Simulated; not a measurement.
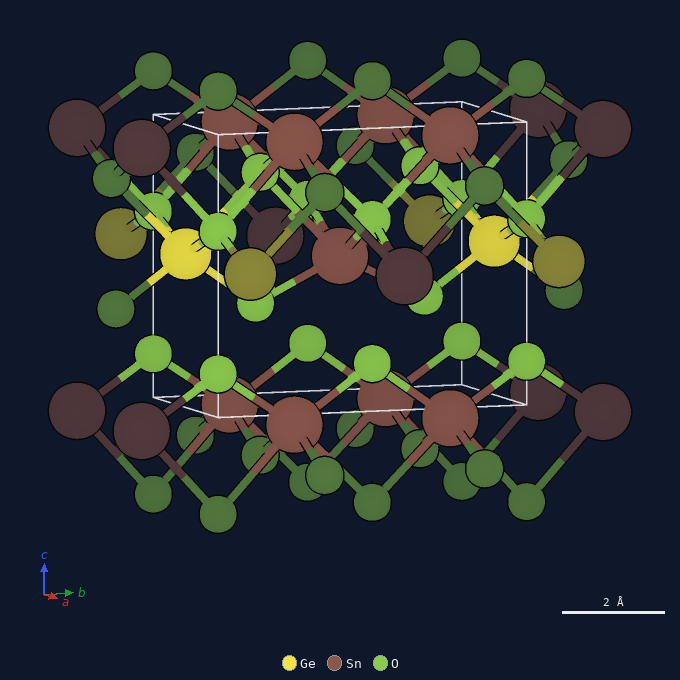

*The structure as given in the input (ball-and-stick view of the cell of the calculation, seen slightly off an axis; neighbours outside the cell are drawn fainter). An atom can appear more than once, as a periodic image.*

**Band-structure calculation, with input and output: Sn₃GeO₈**

Sn₃GeO₈ (Pmm2, 12 atoms in the cell), computed with DFT, PBE, plane waves, PAW, no spin polarisation.

The structure was built on a prototype by a generator; it need not be a known phase. The geometry comes from this level: r2SCAN. Figures and captions count atoms from 1; the log counts them from 0 in places.

**The input**
```yaml
crystal:
  lattice:
    - [3.7359977736, 0.0, 0.0]
    - [0.0, 6.4738674501, 0.0]
    - [0.0, 0.0, 5.615846313]
  atoms:
    - { symbol: Ge, position: [0.5, 0.0, 0.5429868615] }
    - { symbol: Sn, position: [0.0, 0.7526284208, -0.0362633448] }
    - { symbol: O, position: [0.5, 0.7737055358, 0.358584066] }
    - { symbol: O, position: [0.0, 0.0, 0.1540567086] }
    - { symbol: O, position: [0.0, 0.0, 0.6581361689] }
    - { symbol: O, position: [0.5, 0.7590367885, 0.8201333977] }
    - { symbol: Sn, position: [0.5, 0.5, 0.5134505283] }
    - { symbol: Sn, position: [0.0, 0.2473715792, -0.0362633448] }
    - { symbol: O, position: [0.5, 0.2262944642, 0.358584066] }
    - { symbol: O, position: [0.0, 0.5, 0.1686028283] }
    - { symbol: O, position: [0.0, 0.5, 0.6778586665] }
    - { symbol: O, position: [0.5, 0.2409632115, 0.8201333977] }
kpoints:
  mp_grid: { grid: [8, 4, 4] }
  band_path:
    path:
      - [[0.0, 0.0, 0.0], [0.5, -1.104147689021e-33, -5.367718806087e-34], [0.5, 0.5, -1.862355244475e-18], [2.742885267838e-51, 0.5, -1.862355244475e-18], [0.0, 0.0, 0.0], [2.91154130711e-50, -7.666093843398e-35, 0.5], [0.5, -1.302746021226e-33, 0.5], [0.5, 0.5, 0.5], [4.272769196174e-50, 0.5, 0.5], [2.91154130711e-50, -7.666093843398e-35, 0.5]]
      - [[0.5, -1.104147689021e-33, -5.367718806087e-34], [0.5, -1.302746021226e-33, 0.5]]
      - [[2.742885267838e-51, 0.5, -1.862355244475e-18], [4.272769196174e-50, 0.5, 0.5]]
      - [[0.5, 0.5, -1.862355244475e-18], [0.5, 0.5, 0.5]]
    npoints: 10
hamiltonian:
  xc: pbe
scf:
  occupations: { method: fermi_dirac, width: 0.02 }
  n_extra_bands: 7
output:
  forces: true
  stress: true
  eigenvalues: true
  write_density: true
  write_potential: true
  elf: true
  volumetric_format: npy
```

**What the program printed**
```
scf.n_extra_bands = 7 over 52 filled bands (N_el = 104.0): the run solves 59 bands
Engine: dft, x86_64-unknown-linux-gnu
Pseudopotentials: kind: paw
Pseudopotential: Ge, paw, valence charge 14, recommended cutoff 420 eV (normal), Ge.paw
Pseudopotential: Sn, paw, valence charge 14, recommended cutoff 420 eV (normal), Sn.paw
Pseudopotential: O, paw, valence charge 6, recommended cutoff 420 eV (normal), O.paw
Functional definition: PBE
  parameter kappa = 0.804
  parameter beta = 0.06672455060314922
  exchange = pbe_x(kappa = kappa, mu = beta*pi^2/3)
  correlation = pbe_c(beta = beta)
Crystal: 12 atoms, lattice volume = 135.827 Å³
Basis set: ecut = 420 eV, 2647 PW (Γ), exchange–correlation on 50×90×80 points (8 copies of the dense FFT grid, shifted against one another)
Bands: 59, of which v1, the nominal top of the filled ones, is band 52 counted from 1 (51 counted from 0)
Symmetry: 4 space group operations
Space group: Pmm2 (ITA 25), of the structure as read, at distance tolerance 5.1e-5 Å
k-points: 45 of 128 (time reversal used)
Non-local potential: Ge, projectors of the file, l = 0: 2, l = 1: 2, l = 2: 3, l = 3: 1
Non-local potential: Sn, projectors of the file, l = 0: 2, l = 1: 2, l = 2: 2, l = 3: 2
Non-local potential: O, projectors of the file, l = 0: 2, l = 1: 2, l = 2: 1
PAW form: soft (Blöchl's): semilocal exchange-correlation on the pseudo side does not see the compensation charge
PAW one-centre angular grid: Ge, 590 points (default); XC on 64 Gauss nodes
PAW one-centre angular grid: Sn, 590 points (default); XC on 64 Gauss nodes
PAW one-centre angular grid: O, 110 points (default); XC on 64 Gauss nodes
Initial density: superposition of atomic densities (neutral atoms: chi_scale 0, normalization atom), corrected by the library's trained network
Initial wavefunctions: pseudopotential atomic-orbital guess
Functional: x = pbe(κ = 0.804, μ = 0.2195149727645171), c = pbe(β = 0.06672455060314922)
SCF iter   1: F=—  HF=-26904.122997 eV  |F-HF|=—  |Δ(HF+E_count)|=         —  Δρ=3.26e-3  dr2=1.32e-2  ethr=1.77e-3  ⟨swp⟩=6.8  Hψ=11390  notcnv=0
preconditioner: auto → Resta (q_TF=auto, 2.610 Å⁻¹)  ε∞=4.2  [insulator: Δε(μ)=0.965 eV  Ē_g=18.146 eV  σ=0.020 eV  W_gap=1.00  n_scr=42 (ndim 8)  ℏωp=32.5 eV  f_vac=0.029  D(μ)=0.00/eV (n_scr^D=0)  ε∞_Penn≈4.2]
SCF iter   2: F=—  HF=-26904.121719 eV  |F-HF|=—  |Δ(HF+E_count)|=   1.28e-3  Δρ=1.74e-3  dr2=2.76e-3  ethr=1.27e-5  ⟨swp⟩=2.2  Hψ=4239  notcnv=0  defer=112
SCF iter   3: F=—  HF=-26904.122087 eV  |F-HF|=—  |Δ(HF+E_count)|=   3.69e-4  Δρ=7.45e-4  dr2=8.56e-4  ethr=2.66e-6  ⟨swp⟩=2.0  Hψ=3711  notcnv=0  defer=112
SCF iter   4: F=—  HF=-26904.122358 eV  |F-HF|=—  |Δ(HF+E_count)|=   2.71e-4  Δρ=1.72e-4  dr2=3.73e-5  ethr=8.24e-7  ⟨swp⟩=2.1  Hψ=3633  notcnv=0  defer=112
SCF iter   5: F=—  HF=-26904.122310 eV  |F-HF|=—  |Δ(HF+E_count)|=   4.79e-5  Δρ=1.07e-4  dr2=1.35e-5  ethr=3.59e-8  ⟨swp⟩=2.0  Hψ=4027  notcnv=0  defer=112
SCF iter   6: F=—  HF=-26904.122310 eV  |F-HF|=—  |Δ(HF+E_count)|=   2.92e-7  Δρ=4.84e-5  dr2=2.88e-6  ethr=1.29e-8  ⟨swp⟩=2.0  Hψ=3937  notcnv=0  defer=112
SCF iter   7: F=—  HF=-26904.122310 eV  |F-HF|=—  |Δ(HF+E_count)|=   3.02e-7  Δρ=1.29e-5  dr2=2.27e-7  ethr=2.77e-9  ⟨swp⟩=2.0  Hψ=3726  notcnv=0  defer=112
SCF iter   8: F=-26904.122311 eV  HF=-26904.122311 eV  |F-HF|=5.54e-9  |Δ(HF+E_count)|=   1.69e-7  Δρ=6.20e-6  dr2=5.17e-8  ethr=9.62e-11  ⟨swp⟩=16.9  Hψ=25912  notcnv=0
SCF 1 converged in 8 iterations: F = -26904.122311 eV  dr2 = 5.17e-8
  greatest PAW one-centre occupation: 0.999 electrons in one spin orbital (limit 2), on the Ge atom at site 0 (counted from 0), in its partial waves of l = 2
```

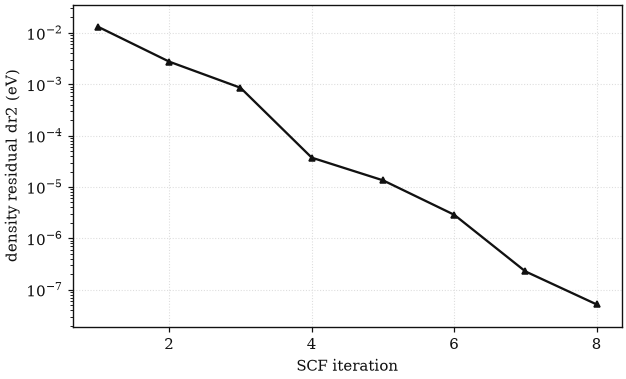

*Convergence of the self-consistent field: density residual dr2 against the SCF iteration.*

The residual falls at every step.

```
NSCF: frozen V_eff on 124 k-points
SCF converged after 8 iterations
Free energy (F): -26904.122311 eV
Harris-Foulkes:  -26904.122311 eV  (|F-HF|=5.54e-9)
Internal energy: -26904.122311 eV  (E = F + TS)
E sigma→0 (E₀):  -26904.122311 eV
Fermi energy:    10.317957 eV
--- Per-component energies (eV) ---
  E_band       = -261.753954
  E_kinetic    = 2087.594216
  E_local      = -6982.639982  (includes V_loc(G=0)·N_el)
  E_nonlocal   = 721.658969
  E_hartree    = 3367.941216
  E_xc         = -1805.229447
  E_vxc        = -1098.677194  (∫ρ·V_xc dr)
  E_paw        = -15733.002616  (= ΣΔE_a)
  E_vpaw       = -1725.584086  (= ΣTr[D̂ρ^β])
  E_aug_tail   = 0.019971  (compensation charges beyond the density's cutoff)
  E_ewald      = -8560.464639
  E_smearing   = -0.000000  (= −TS)
  E_closure    = 0.000000  (closes the sum)
  Σ components = -26904.122311   (vs F -26904.122311, Δ=0.00e0)
--- Forces (eV/Å), atoms counted from 1 ---
  atom   1  Ge     0.00000000     0.00000000     0.23715067
  atom   2  Sn    -0.00000000    -0.07045671    -0.01487913
  atom   3  O     -0.00000000    -0.05398934    -0.46983576
  atom   4  O      0.00000000     0.00000000     0.50837719
  atom   5  O      0.00000000     0.00000000     0.01343949
  atom   6  O     -0.00000000    -0.00108987    -0.09298562
  atom   7  Sn     0.00000000     0.00000000    -0.00539664
  atom   8  Sn    -0.00000000     0.07045671    -0.01487913
  atom   9  O     -0.00000000     0.05398934    -0.46983576
  atom  10  O      0.00000000     0.00000000     0.36074728
  atom  11  O      0.00000000     0.00000000     0.04109738
  atom  12  O     -0.00000000     0.00108987    -0.09298562
  max |Σ_I F_I| component: 1.44e-5 eV/Å
--- Stress (GPa, compression-positive) ---
        8.025672       0.000000       0.000000
        0.000000       9.133422       0.000000
        0.000000       0.000000       7.950205
  P = ⅓ Tr σ = 8.3698 GPa (83.698 kbar)
--- Band table (eV; the first three rows and the last of 45) ---
  k-point 0: bands = ["-14.3326", "-14.3122", "-14.1904", "-14.1622", "-14.0827", "-11.3895", "-11.1553", "-11.0805", "-11.0396", "-10.8408", "-10.7721", "-10.7484", "-10.5335", "-10.4698", "-10.4335", "-10.4059", "-10.3924", "-10.2910", "-10.2354", "-10.2059", "-9.7333", "-7.9120", "-7.7530", "-7.2403", "-7.1728", "-6.4879", "-6.0397", "-5.6126", "2.3470", "3.0527", "3.2691", "3.8722", "4.9835", "5.2227", "5.4751", "5.5736", "5.7610", "6.2885", "6.9522", "7.2654", "7.2693", "7.4215", "7.6766", "8.0209", "8.0579", "8.5980", "8.6025", "8.7244", "8.8371", "8.9479", "9.4629", "9.7375", "10.7803", "13.5309", "13.8506", "14.3593", "16.4979", "17.1782", "18.1402"]
  k-point 1: bands = ["-14.3330", "-14.3121", "-14.1904", "-14.1622", "-14.0827", "-11.4014", "-11.1784", "-11.0515", "-11.0481", "-10.8331", "-10.7718", "-10.7473", "-10.5353", "-10.4696", "-10.4344", "-10.4083", "-10.3906", "-10.2902", "-10.2312", "-10.2059", "-9.6155", "-7.9215", "-7.8199", "-7.6988", "-6.6291", "-6.5714", "-6.1154", "-5.6444", "2.4817", "3.2516", "3.5910", "3.9666", "5.1019", "5.2920", "5.5590", "5.5846", "5.7775", "6.4138", "6.5271", "6.8120", "7.0855", "7.2688", "7.3160", "7.9730", "8.1748", "8.4150", "8.5824", "8.6875", "8.7907", "8.9164", "8.9191", "9.7656", "11.7119", "13.6440", "13.8244", "14.4966", "16.1108", "17.1132", "18.3767"]
  k-point 2: bands = ["-14.3334", "-14.3121", "-14.1904", "-14.1622", "-14.0827", "-11.4129", "-11.1930", "-11.0559", "-11.0314", "-10.8261", "-10.7713", "-10.7461", "-10.5370", "-10.4695", "-10.4354", "-10.4107", "-10.3888", "-10.2893", "-10.2269", "-10.2060", "-9.4569", "-8.2804", "-7.7588", "-7.6359", "-6.6632", "-6.4407", "-6.1633", "-5.6801", "2.6157", "3.4776", "4.0762", "4.0829", "5.2142", "5.3605", "5.5970", "5.6709", "5.7944", "6.1136", "6.2086", "6.5210", "6.7162", "7.0144", "7.3033", "8.0395", "8.1379", "8.2423", "8.4767", "8.5734", "8.6506", "8.7654", "8.9049", "9.7962", "12.6429", "13.4418", "13.8733", "14.6343", "15.7701", "16.9820", "18.7123"]
  k-point 44: bands = ["-14.3324", "-14.2438", "-14.2165", "-14.1590", "-14.0886", "-11.1042", "-11.0236", "-11.0096", "-10.9944", "-10.9164", "-10.7573", "-10.7297", "-10.6344", "-10.5609", "-10.4977", "-10.4770", "-10.3107", "-10.3059", "-10.2857", "-10.2772", "-7.8180", "-7.6187", "-7.6009", "-7.5266", "-7.1135", "-6.9004", "-6.8664", "-6.2901", "1.6112", "2.4408", "2.4887", "2.5242", "5.0597", "5.1361", "5.6376", "5.7631", "5.9447", "6.0030", "6.4078", "6.4156", "6.8083", "6.9519", "7.2532", "7.4938", "8.3508", "8.5276", "8.6182", "8.6736", "8.7265", "9.3123", "9.5035", "9.7052", "14.7375", "15.4143", "15.4579", "15.6136", "17.8157", "18.0615", "18.1294"]
```

**File rho_z.tsv**
```
# z_ang	rho[e/angstrom^3]
# format = dft-planar-average/11
# lattice	3.735997774	0.000000000	0.000000000
# lattice	0.000000000	6.473867450	0.000000000
# lattice	0.000000000	0.000000000	5.615846313
# sites	12
# site	32	1.867998887	0.000000000	3.049330764
# site	50	0.000000000	4.872416635	-0.203649371
# site	8	1.867998887	5.008867084	2.013753005
# site	8	0.000000000	0.000000000	0.865158799
# site	8	0.000000000	0.000000000	3.695991578
# site	8	1.867998887	4.913903558	4.605743118
# site	50	1.867998887	3.236933725	2.883459256
# site	50	0.000000000	1.601450815	-0.203649371
# site	8	1.867998887	1.465000366	2.013753005
# site	8	0.000000000	3.236933725	0.946847572
# site	8	0.000000000	3.236933725	3.806750093
# site	8	1.867998887	1.559963892	4.605743118
0.000000	9.741860e-1
0.140396	7.677439e-1
0.280792	5.984827e-1
0.421188	5.238798e-1
0.561585	5.412822e-1
0.701981	5.999992e-1
0.842377	6.420886e-1
0.982773	6.319876e-1
1.123169	5.656211e-1
1.263565	4.726242e-1
1.403962	4.080942e-1
1.544358	4.183378e-1
1.684754	4.982963e-1
1.825150	5.953189e-1
1.965546	6.596174e-1
2.105942	6.736963e-1
2.246339	6.518976e-1
2.386735	6.350090e-1
2.527131	6.787600e-1
2.667527	8.283600e-1
2.807923	1.082893e0
2.948319	1.327406e0
3.088715	1.349240e0
3.229112	1.123714e0
3.369508	8.840647e-1
3.509904	7.778318e-1
3.650300	7.590716e-1
3.790696	7.492826e-1
3.931092	7.169833e-1
4.071489	6.776406e-1
4.211885	6.703099e-1
4.352281	7.069190e-1
4.492677	7.556253e-1
4.633073	7.878351e-1
4.773469	8.065929e-1
4.913866	8.407028e-1
5.054262	9.242161e-1
5.194658	1.051145e0
5.335054	1.146291e0
5.475450	1.124181e0
```

**File v_z.tsv**
```
# z_ang	v_es[eV]	v_tot[eV]
# format = dft-planar-average/11
# xc	pbe
# density_cutoff_ev	1680
# datasets	Ge=:simpson_from_first_knot:soft	Sn=:simpson_from_first_knot:soft	O=:simpson_from_first_knot:soft
# lattice	3.735997774	0.000000000	0.000000000
# lattice	0.000000000	6.473867450	0.000000000
# lattice	0.000000000	0.000000000	5.615846313
# sites	12
# site	32	1.867998887	0.000000000	3.049330764
# site	50	0.000000000	4.872416635	-0.203649371
# site	8	1.867998887	5.008867084	2.013753005
# site	8	0.000000000	0.000000000	0.865158799
# site	8	0.000000000	0.000000000	3.695991578
# site	8	1.867998887	4.913903558	4.605743118
# site	50	1.867998887	3.236933725	2.883459256
# site	50	0.000000000	1.601450815	-0.203649371
# site	8	1.867998887	1.465000366	2.013753005
# site	8	0.000000000	3.236933725	0.946847572
# site	8	0.000000000	3.236933725	3.806750093
# site	8	1.867998887	1.559963892	4.605743118
0.000000	9.447980e0	-2.741502e0
0.140396	8.628183e0	-2.975633e0
0.280792	7.525191e0	-3.459125e0
0.421188	6.522118e0	-4.049999e0
0.561585	6.305617e0	-4.055750e0
0.701981	6.838462e0	-3.335618e0
0.842377	7.771294e0	-2.385915e0
0.982773	8.862598e0	-1.312350e0
1.123169	1.008620e1	-5.988950e-2
1.263565	1.135003e1	1.220980e0
1.403962	1.197980e1	1.860438e0
1.544358	1.178034e1	1.626473e0
1.684754	1.079730e1	5.926322e-1
1.825150	9.270103e0	-1.027021e0
1.965546	7.776526e0	-2.600096e0
2.105942	6.628722e0	-3.846129e0
2.246339	6.068775e0	-4.650539e0
2.386735	6.146264e0	-4.784446e0
2.527131	6.793754e0	-4.381301e0
2.667527	7.596285e0	-3.908251e0
2.807923	7.718916e0	-4.012043e0
2.948319	7.296797e0	-4.604174e0
3.088715	6.425947e0	-5.542207e0
3.229112	5.034681e0	-6.983412e0
3.369508	3.829533e0	-8.172734e0
3.509904	3.290911e0	-8.566312e0
3.650300	3.582229e0	-8.207815e0
3.790696	4.678462e0	-7.148792e0
3.931092	5.905856e0	-6.025702e0
4.071489	6.339644e0	-5.693503e0
4.211885	6.305753e0	-5.772385e0
4.352281	5.949537e0	-6.090695e0
4.492677	4.905412e0	-7.084044e0
4.633073	3.692435e0	-8.336988e0
4.773469	3.337125e0	-8.881386e0
4.913866	4.183885e0	-8.335722e0
5.054262	5.935727e0	-6.886062e0
5.194658	8.085826e0	-4.879203e0
5.335054	9.585184e0	-3.313189e0
5.475450	9.884665e0	-2.771995e0
```

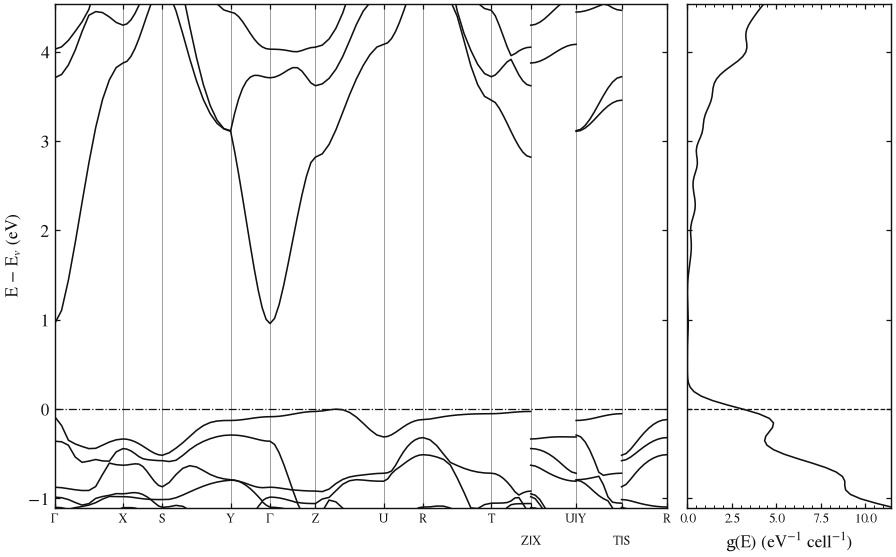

*Band structure along Γ–X–S–Y–Γ–Z–U–R–T–Z|X–U|Y–T|S–R and density of states (the curve is built from the levels of the k mesh with Gaussians 0.3 eV wide, which also blur the band edges), with energies from the valence-band top.*

There is a gap of 0.96 eV on this path, indirect, from between Z and U to Γ.

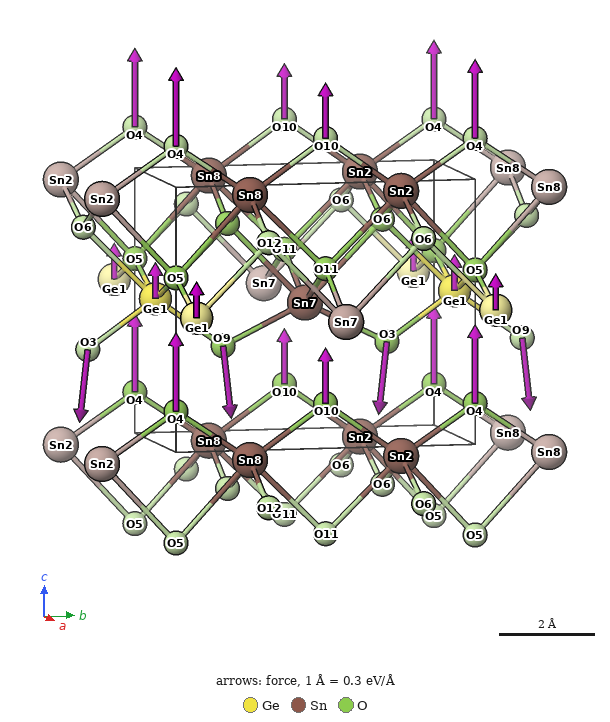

*Forces on the atoms as pink arrows (ball-and-stick view of the cell of the calculation, seen slightly off an axis; neighbours outside the cell are drawn fainter; atoms are numbered from 1 in the order of the input); the smallest are left out.*

The largest act on O4 (0.51 eV/Å); O3, O9 (0.47 eV/Å); O10 (0.36 eV/Å); Ge1 (0.24 eV/Å). The geometry is not a stationary point of this energy.

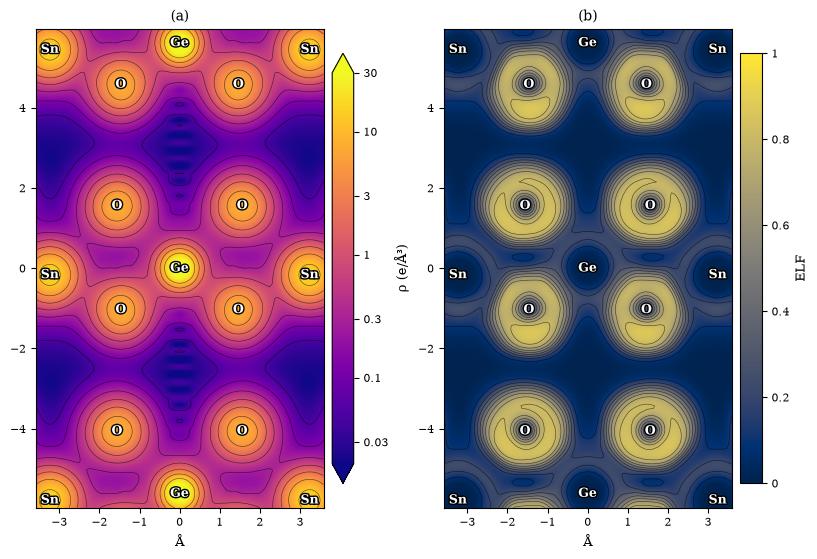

*(a) valence pseudo-density; (b) ELF on the (100) plane of the conventional cell.*

The section cuts through Ge, O and Sn sites. Ge–O (1.79 Å): the density is about 1 e/Å³ at the midpoint; the ELF is about 0.55 at the midpoint. Sn–O (1.97 Å): ρ is about 0.82 e/Å³ halfway; the ELF is about 0.30 at the midpoint. The density dies away to nearly zero in the voids. Core electrons are frozen (PAW), so the fields are smoothed inside the atomic spheres.

**Summary**

| quantity | value |
| --- | --- |
| outcome | converged |
| space group (tolerance 0.01 Å) | Pmm2 (25) |
| electrons treated | 104 |
| free energy | −26904.1223 eV |
| Fermi energy | 10.318 eV |
| gap on the k-point mesh | 0.96 eV |
| pressure | 8.37 GPa |
| largest force (length of the vector) | 0.508 eV/Å |
| hardware | 1 × NVIDIA H100 80GB HBM3, 2 threads of AMD EPYC (Zen 3), 264 GiB of memory available, shared host |
| wall time | 25 s (CPU time 41 s) |
| peak memory | 1.2 GiB |

**Remarks**

The cell is under a pressure of 8.4 GPa at this level, so it is not at its equilibrium volume.
